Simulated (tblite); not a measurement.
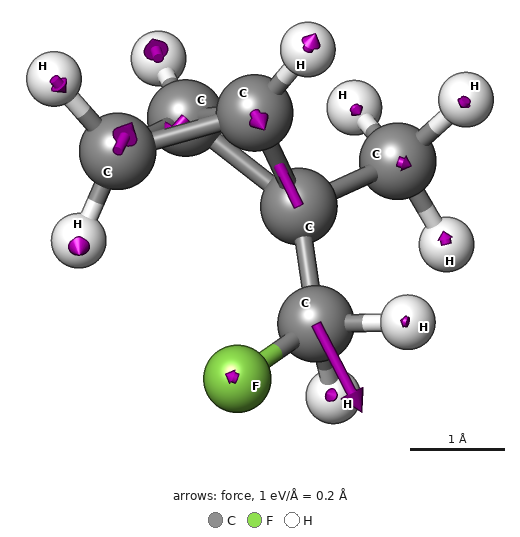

Starting geometry of C₆H₉F with the computed forces as purple arrows. A ball-and-stick model, seen at a tilt.

These are results of GFN2-xTB geometry optimisation, gas phase (tblite 0.8.0), not measurements. 

Question: Is this structure relaxed? If not, where do the atoms go?

Answer: It isn't relaxed: the largest force vector, on a C atom, is 5.71 eV/Å. The final displacements have little in common with the starting forces (cosine between the two patterns 0.10). The atom that moves furthest after the best rigid fit is the F atom (1.90 Å). By element the largest moves are F 1.90 Å, H 1.86 Å, C 0.31 Å. Among the contacts that change: C–C 1.403 → 1.517 Å, C–C 1.408 → 1.493 Å, C–C 1.564 → 1.502 Å, C–H 1.139 → 1.091 Å. Among the angles between lasting bonds that change: C–C–H 105.3° → 121.0°, C–C–F 125.6° → 110.2°, C–C–C 108.7° → 122.3°. Among other motions, torsion angles change about C–C by about 55°. Over 174 geometry steps the energy falls by 145.3 kJ/mol. Cost: 0.74 s on 1 thread of Arm Neoverse V2, on a shared host.
